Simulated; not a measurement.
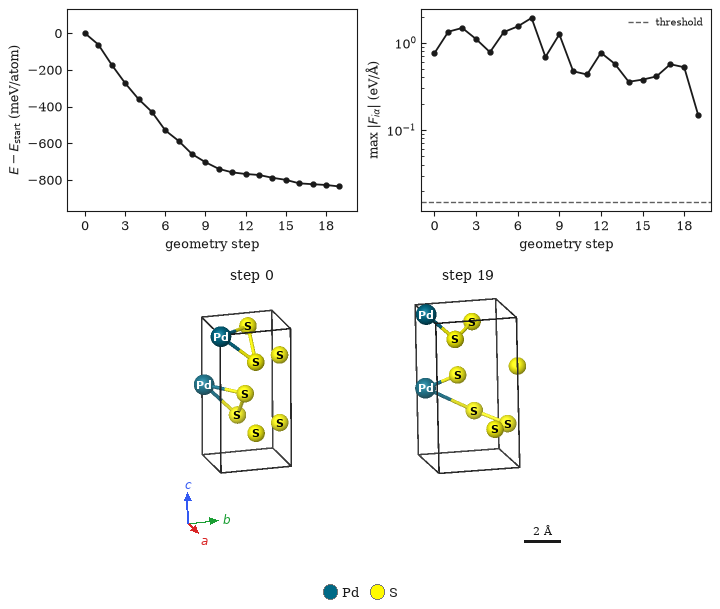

First and last geometry of a relaxation of a crystal of PdS$_{3}$ (built on the Cu3Au (L1_2)_221 type) (coarse preliminary run), with the history of the run. Style: ball-and-stick. Shown: the cell of the calculation, slightly off an axis.

These are results of DFT PBE, scalar-relativistic, plane waves, PAW, not measurements. Settings: plane-wave cutoff 420 eV; k-point mesh 6 × 6 × 4; occupations gaussian; smearing width 0.1 eV; no spin polarisation; cell and atoms relaxed; force threshold 0.015 eV/Å; at most 120 steps.

Did the run converge, and what did it change?

Answer. The run was cut off at its time limit before the relaxation converged, so the last structure is only a point on the way. After 19 geometry steps the energy has fallen by 835 meV per atom. Largest force component: 0.76 eV/Å at the start, 0.15 eV/Å at the end. Pressure: 1.67 GPa at the start and −0.20 GPa at the end. An S atom moves most relative to the cell: 1.47 Å along [−1 −3 1]. By element the largest moves are S 1.47 Å, Pd 0.84 Å. The volume changes by +38.7 %, with a 3.959 → 4.370 Å (+10.4 %), b 4.091 → 4.686 Å (+14.5 %), c 7.975 → 8.748 Å (+9.7 %), α 88.6° → 91.0°, β 91.3° → 89.1°, γ 89.8° → 89.5°. Near-neighbour distances that change, for instance: S–S 2.803 → 5.591 Å, Pd–S 2.988 → 5.444 Å, Pd–S 2.851 → 5.087 Å, S–S 2.717 → 4.452 Å. New bonds form: S–S (2.74 → 2.07 Å), S–S (2.91 → 2.04 Å), S–S (2.94 → 2.40 Å). Bonds break: Pd–S (2.73 → 3.83 Å), Pd–S (2.85 → 5.09 Å), Pd–S (2.90 → 3.95 Å). Among the angles between lasting bonds that change: S–Pd–S 61.6° → 102.6°, Pd–S–S 66.8° → 106.7°, Pd–S–S 61.7° → 101.0°. The space group stays P1 (No. 1).

The PBE cell relaxation behind this (8 atoms in its input) was stopped at its time limit after 15 min of wall time on one thread of Arm Neoverse V2, with a peak memory of 0.61 GiB. Command: `dft run input.yaml --threads 1 --pin off --max-ram 2560MiB --backend cpu --events-out ev --progress --plain --runs-dir out`. The host was shared, so the time is rough. The program was a development build.
